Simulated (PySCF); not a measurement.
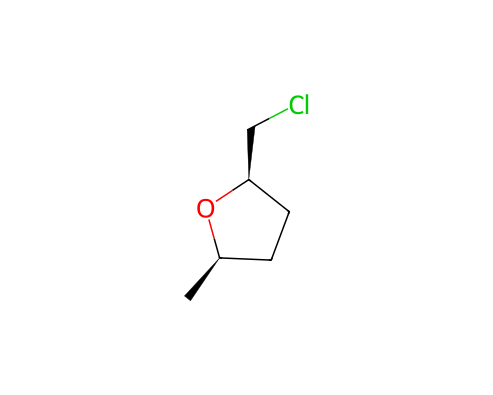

2D structure.

Question: Give its SMILES.

Answer: C[C@@H]1CC[C@H](CCl)O1

Question: Give the formula, hydrogens included.

Answer: C6H11ClO.

Question: An optimisation with GFN2-xTB gave a structure of which point group?

Answer: C1.

The parts below concern this one geometry. Atoms keep their numbers from picture to picture. Computed geometry: GFN2-xTB optimisation. No frequency run is at hand to confirm it as a minimum.

**Shape**

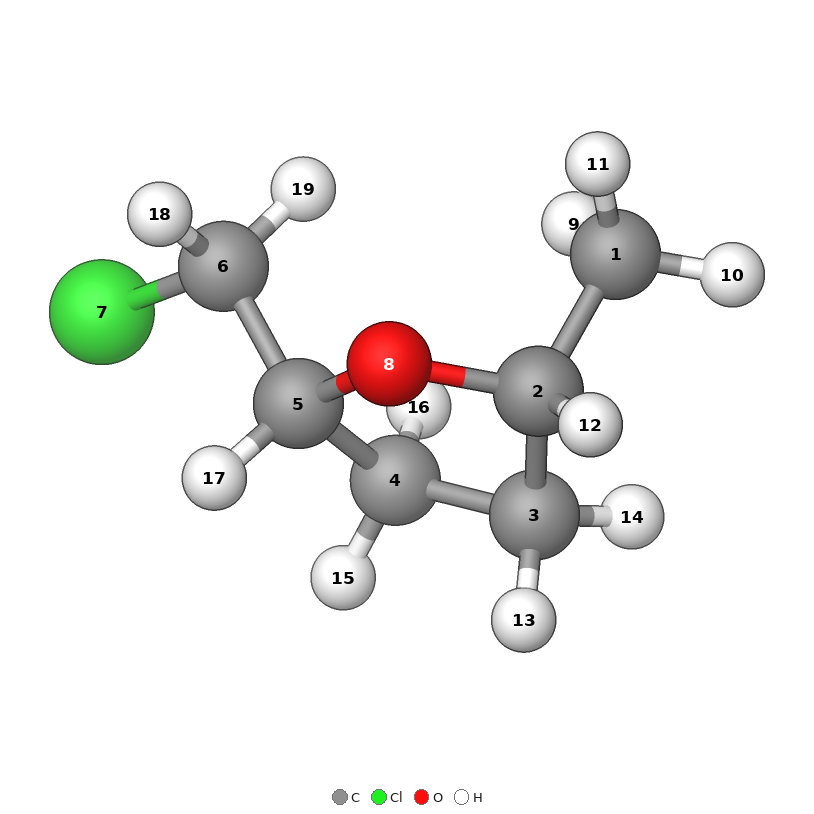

Atoms carry their numbers in the input. No frequency run is at hand to confirm it as a minimum.

Give the bond lengths. Leave out bonds to hydrogen.

| bond | length (Å) | order |
| --- | --- | --- |
| C1–C2 | 1.530 | single |
| C2–C3 | 1.532 | single |
| C2–O8 | 1.422 | single |
| C3–C4 | 1.528 | single |
| C4–C5 | 1.538 | single |
| C5–C6 | 1.528 | single |
| C5–O8 | 1.418 | single |
| C6–Cl7 | 1.776 | single |

**Charges**

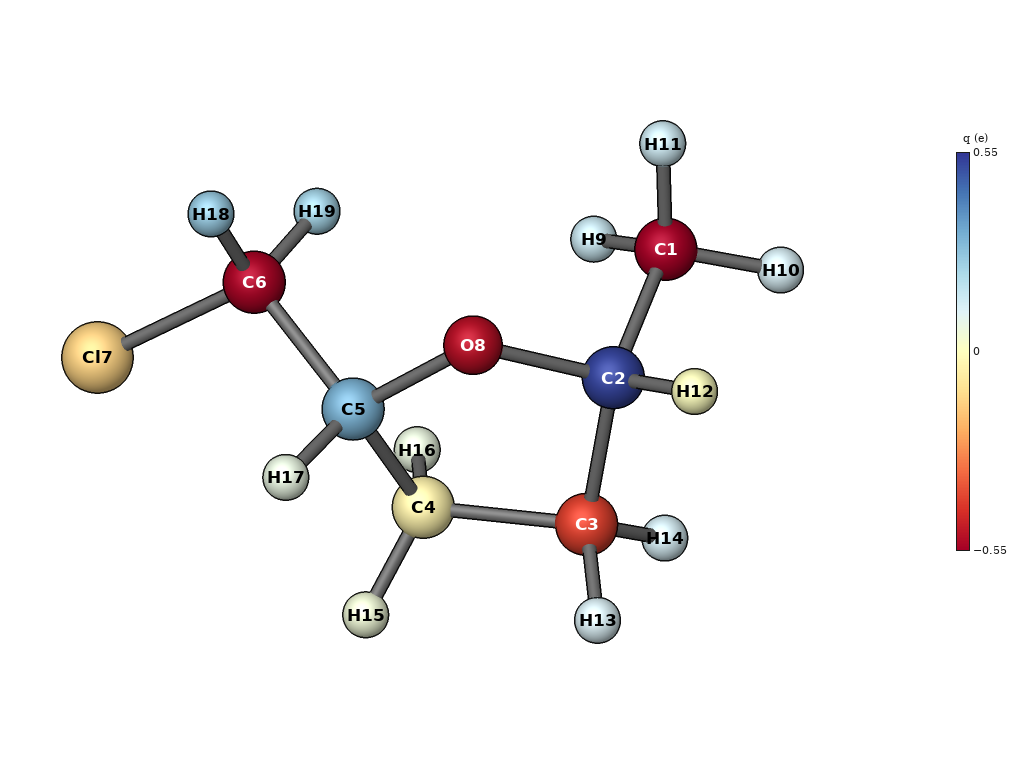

Atoms are coloured by their ESP-fitted charges. No frequency run is at hand to confirm it as a minimum. Level of theory: PBE0/pcSseg-1, gas phase (PySCF 2.14.0).

List the ESP-fitted charges.

| atom | value (e) |
| --- | --- |
| C1 | −0.54 |
| C2 | 0.52 |
| C3 | −0.41 |
| C4 | −0.04 |
| C5 | 0.31 |
| C6 | −0.53 |
| Cl7 | −0.13 |
| O8 | −0.51 |
| H9 | 0.15 |
| H10 | 0.12 |
| H11 | 0.15 |
| H12 | 0.00 |
| H13 | 0.11 |
| H14 | 0.13 |
| H15 | 0.05 |
| H16 | 0.07 |
| H17 | 0.07 |
| H18 | 0.26 |
| H19 | 0.23 |

**Excitation**

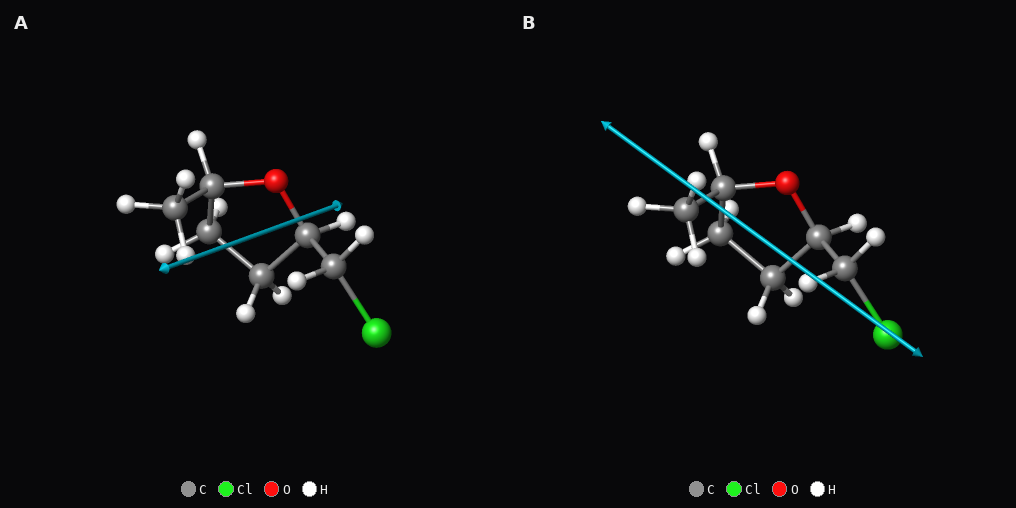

The double arrows show the directions of two transition dipoles from the ground state (lengths mean nothing). No frequency run is at hand to confirm it as a minimum. Level of theory: TDDFT PBE0/def2-SVPD, vertical, gas phase, core orbitals frozen in the response (PySCF 2.14.0).

Question: One belongs to singlet state 2 and one to singlet state 3. Which is which?

Answer: A: state 3, 7.42 eV (167 nm), oscillator strength 0.020, mainly HOMO → LUMO+2 (weight 0.94).
B: state 2, 7.19 eV (173 nm), oscillator strength 0.035, mainly HOMO → LUMO+1 (weight 0.86).

**NMR shielding**

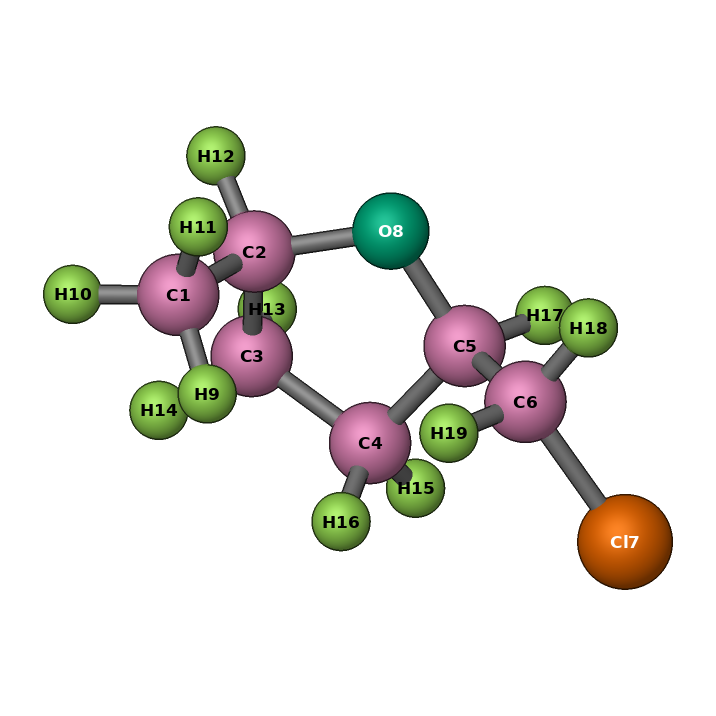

No frequency run is at hand to confirm it as a minimum. Properties computed with GIAO PBE0/pcSseg-1 NMR shielding, non-relativistic, gas phase (PySCF 2.14.0). Principal shieldings σ11 ≤ σ22 ≤ σ33, span Ω = σ33 − σ11, skew κ = 3(σiso − σ22)/Ω.

Question: Which C atom has the most anisotropic shielding?

Answer: C5, with a span of 98 ppm.

Give the shielding tensors of the C atoms.

```
atom    σ11    σ22    σ33   σiso     Ω      κ
  C1  139.6  159.7  185.8  161.7  46.1   0.13
  C2   67.6   94.7  156.9  106.4  89.3   0.39
  C3  125.2  156.8  172.4  151.5  47.2  −0.34
  C4  128.3  154.5  178.2  153.6  49.9  −0.05
  C5   58.6   92.6  157.1  102.7  98.5   0.31
  C6  109.6  130.8  154.7  131.7  45.1   0.06
```

Shieldings and span in ppm.

**Ring current**

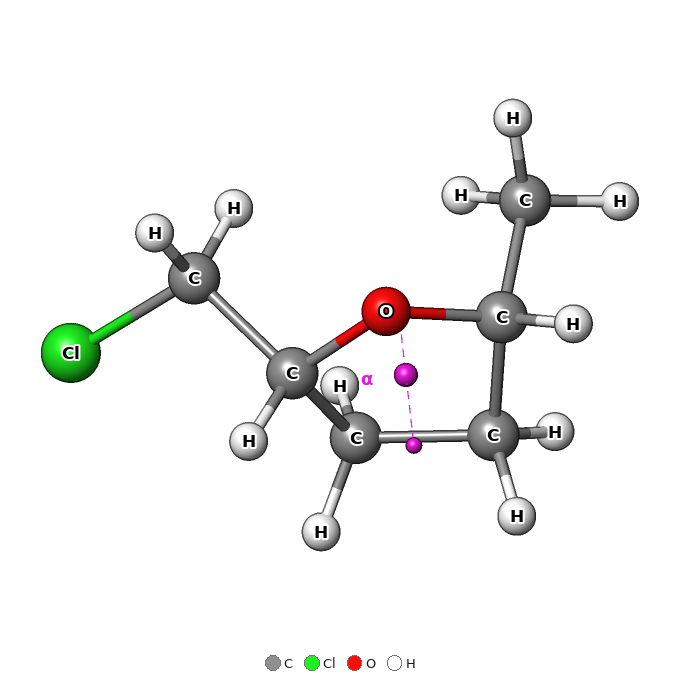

The small points mark where nucleus-independent chemical shifts (NICS) were computed: at the centre of each lettered ring and 1 Å above and below it. No frequency run is at hand to confirm it as a minimum. Properties computed with GIAO PBE0/pcSseg-1 NMR shielding, non-relativistic, gas phase (PySCF 2.14.0).

Give NICS(0), NICS(1) and the out-of-plane component NICS(1)zz for each ring (means of the two sides).

```csv
ring,members,NICS(0),NICS(1),NICS(1)zz
α,C4O,−7.7,−3.5,−5.8
```

Values in ppm.

Question: What do the values say about the ring currents?

Answer: Ring α: weak, as in a non-aromatic ring. NICS is one index among several.

Wall times with 19 atoms in the input: PBE0/pcSseg-1 NMR shielding, 1.8 min; TDDFT PBE0/def2-SVPD, 2.6 min. They ran on one thread (processor not recorded). The times give a sense of scale, and aren't a controlled comparison.
